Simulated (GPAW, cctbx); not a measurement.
# How the k-point mesh changes the density of MnSe

MnSe, cubic, space group Fm3̄m (No. 225), a = 5.363 Å. Three structure factors of the conventional cell, by PBE in GPAW, with meshes from 3 × 3 × 3 to 6 × 6 × 6 at a cutoff of 450 eV. The cell and the atoms were relaxed with PBE first.

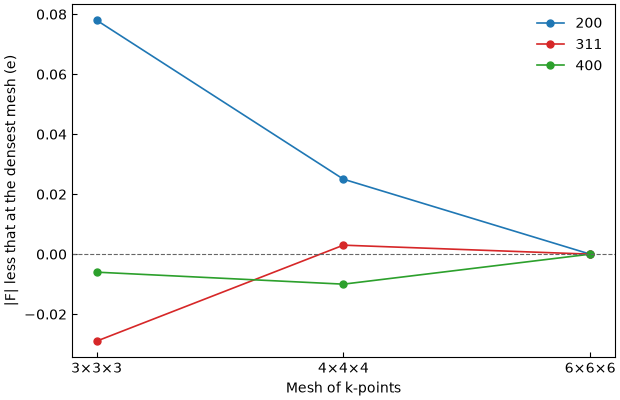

At 3 × 3 × 3 the worst of the three is off by 0.078 e from the last run. From 4 × 4 × 4 on, all three stay within 0.05 e of it. Bonding changes these structure factors by 0.53, 0.52 and 0.44 e.

Unless a measurement is named, the values are calculated.

Wall times of the underlying runs (MnSe), on shared hosts:

| program | run | level | atoms | k-mesh | cutoff | hardware | runs | wall time |
| --- | --- | --- | --- | --- | --- | --- | --- | --- |
| GPAW | SCF and density | PBE, spin-polarised | 2 | 6×6×6 | 450 eV | 4 MPI ranks of Arm Neoverse N1 | 1 | 19 s |
| cctbx | structure factors | – | – | – | – | 1 thread of Arm Neoverse N1 | 3 | 0.49 to 0.78 s each |
| GPAW | SCF and density | PBE, spin-polarised | 2 | 4×4×4 | 450 eV | 4 MPI ranks of Arm Neoverse N1 | 1 | 9.9 s |
| GPAW | SCF and density | PBE, spin-polarised | 2 | 3×3×3 | 450 eV | 4 MPI ranks of Arm Neoverse N1 | 1 | 9.9 s |

Each time is that of one step. Some steps read the files of earlier runs, which need not all be listed here.
